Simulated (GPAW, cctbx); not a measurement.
# How the k-point mesh changes the density of TlSe

TlSe in the cubic space group Pm3̄m, with a = 3.769 Å. Three structure factors of the conventional cell, by PBE in GPAW, with meshes from 2 × 2 × 2 to 5 × 5 × 5 at a cutoff of 450 eV. The geometry is the one relaxed with PBE.

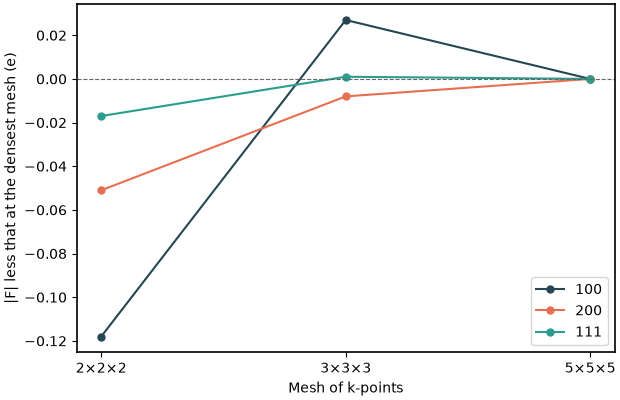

At 2 × 2 × 2 the worst of the three is off by 0.118 e from the last run. At 3 × 3 × 3, the last step before it, the difference is 0.027 e at most. Bonding changes these structure factors by 0.16, 0.07 and 0.06 e, against which the error of the coarsest run isn't small.

Unless a measurement is named, the values are calculated.

Wall times of the underlying runs (TlSe), on shared hosts:

| program | run | level | atoms | k-mesh | cutoff | hardware | runs | wall time |
| --- | --- | --- | --- | --- | --- | --- | --- | --- |
| GPAW | SCF and density | PBE | 2 | 5×5×5 | 450 eV | 4 MPI ranks of Arm Neoverse V1 | 1 | 4.7 s |
| cctbx | structure factors | – | – | – | – | 1 thread of Arm Neoverse V1 | 2 | 0.22 to 0.3 s each |
| GPAW | SCF and density | PBE | 2 | 3×3×3 | 450 eV | 4 MPI ranks of Arm Neoverse V1 | 1 | 3.9 s |
| GPAW | SCF and density | PBE | 2 | 2×2×2 | 450 eV | 4 MPI ranks of Arm Neoverse V1 | 1 | 3.9 s |

Each time is that of one step. Some steps read the files of earlier runs, which need not all be listed here.
